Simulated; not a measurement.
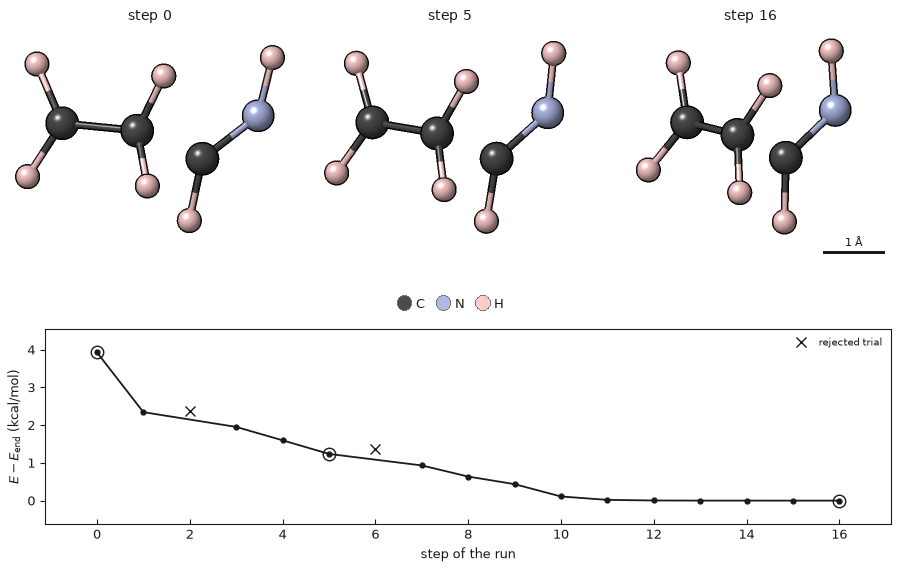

Frames of a relaxation of C₃H₆N (charge +1), marked on the history of the run. Style: ball-and-stick. Shown at a tilt.



Level of theory: RKS PBE0-D4/def2-TZVP.

Input
```yaml
crystal:
  periodic: [false, false, false]
  atoms:
    - {symbol: C, position_ang: [-0.818051, 0.648389, -0.506759]}
    - {symbol: C, position_ang: [-0.224188, 0.056733, 0.611320]}
    - {symbol: C, position_ang: [0.842982, -1.167720, -0.057274]}
    - {symbol: N, position_ang: [2.056740, -1.112746, 0.092306]}
    - {symbol: H, position_ang: [-1.595014, 0.124395, -1.093378]}
    - {symbol: H, position_ang: [0.262087, -1.994940, -0.506369]}
    - {symbol: H, position_ang: [-0.477882, 1.625811, -0.893862]}
    - {symbol: H, position_ang: [-0.848646, -0.663987, 1.182133]}
    - {symbol: H, position_ang: [0.417260, 0.694001, 1.243862]}
    - {symbol: H, position_ang: [2.655047, -0.365221, 0.469309]}
basis:
  gaussian: {orbitals: def2-TZVP}
total_charge: 1
hamiltonian: {xc: pbe0, dispersion: d4}
relax: {f_tol: 0.005, max_steps: 200}
```

Run as
```bash
dft run in.yaml --threads 2 --pin off --events-out ev --progress --plain --max-ram 4352MiB
```

**What happens along the run?**

The atom that moves furthest after the best rigid fit is H7 (0.76 Å). Largest moves by element: H 0.76 Å, C 0.45 Å, N 0.41 Å. Some distances before and after: C1–C3 2.502 → 1.820 Å, C2–C3 1.756 → 1.820 Å, C1–H7 1.105 → 1.085 Å, C1–C2 1.397 → 1.377 Å. Bond angles that change, for instance: C3–N4–H10 130.8° → 118.6°, C1–C2–H8 116.5° → 121.1°, H8–C2–H9 114.0° → 117.0°. After 14 accepted moves (16 points after the start) the energy has fallen by 3.93 kcal/mol. Largest force component: 1.1 eV/Å at the start, 0.0025 eV/Å at the end. The line search rejected the trial steps at points 2, 6 of the run, counted from 0. The run took 53 s on 2 threads of Arm Neoverse V1 (shared host). From step 0 to 5: H7 moves most (0.37 Å), energy −2.69 kcal/mol. From step 5 to 16: H atoms move most (0.39 Å), energy −1.24 kcal/mol.

| step | E − E(0), kcal/mol | largest force component, eV/Å | note |
| --- | --- | --- | --- |
| 0 | 0.00 | 1.0880 |  |
| 1 | -1.58 | 0.2428 |  |
| 2 | -1.56 | 0.5925 | rejected |
| 3 | -1.97 | 0.2133 |  |
| 4 | -2.33 | 0.3107 |  |
| 5 | -2.69 | 0.5447 |  |
| 6 | -2.56 | 1.2638 | rejected |
| 7 | -2.99 | 0.2825 |  |
| 8 | -3.29 | 0.2116 |  |
| 9 | -3.49 | 0.5886 |  |
| 10 | -3.82 | 0.4119 |  |
| 11 | -3.91 | 0.1883 |  |
| 12 | -3.92 | 0.0320 |  |
| 13 | -3.92 | 0.0115 |  |
| 14 | -3.92 | 0.0142 |  |
| 15 | -3.93 | 0.0065 |  |
| 16 | -3.93 | 0.0025 |  |
